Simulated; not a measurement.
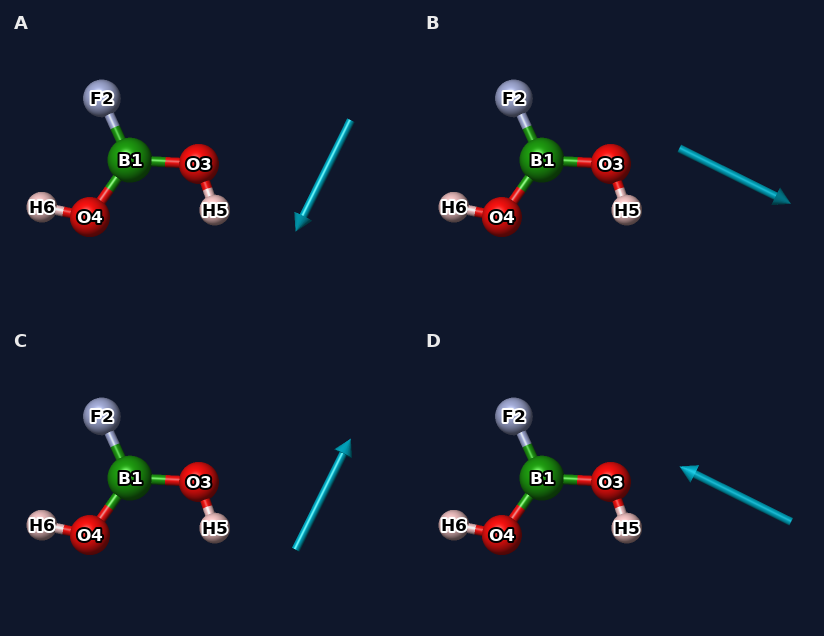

The same molecule four times, each with an arrow. The computed structure is the end point of a PBE0-D4/def2-TZVP optimisation. Properties computed with RKS PBE0-D4/def2-TZVP.

Which arrow points along the dipole moment, from the negative to the positive end?

A. The dipole moment is 1.91 D; it points from the side of F2 to the side of H6 (the outermost atoms at the two ends).

Time and hardware: the PBE0-D4/def2-TZVP vibrational analysis behind this (6 atoms in its input) took 16 s of wall time on 8 threads of Arm Neoverse V1. The host was shared with other jobs. The program was a development build.
